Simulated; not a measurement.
```sh
dft run in.yaml --threads 2 --pin off --events-out ev --progress --plain --max-ram 4352MiB
```

```yaml
crystal:
  periodic: [false, false, false]
  atoms:
    - {symbol: S, position_ang: [-0.860692, 1.630305, -0.274261]}
    - {symbol: B, position_ang: [2.166347, -0.929553, 0.986902]}
    - {symbol: Se, position_ang: [0.808614, -1.902136, 0.223028]}
    - {symbol: H, position_ang: [-1.826844, 0.878937, -0.823335]}
    - {symbol: H, position_ang: [-0.100144, 0.530390, -0.000080]}
basis:
  gaussian: {orbitals: "def2-TZVPPD.json"}
total_charge: -1
hamiltonian: {xc: pbe0, dispersion: d4}
output: {orbitals: {seedname: orbitals}}
```

Describe the molecule in this file.

The species is BH2SSe(-). Judged by distances it falls into 2 fragments: H2S, BSe. This geometry has Cs symmetry. All atoms lie on one plane. Coordination: 1 S bent.

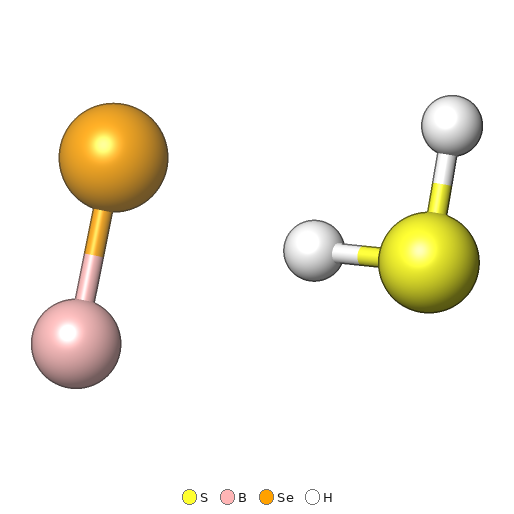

Cost: the PBE0-D4/def2-TZVPPD run behind this (5 atoms in its input) needed 2.8 s of wall time on 2 threads of Arm Neoverse V2. The host was shared, so the time is rough. The program was a development build.
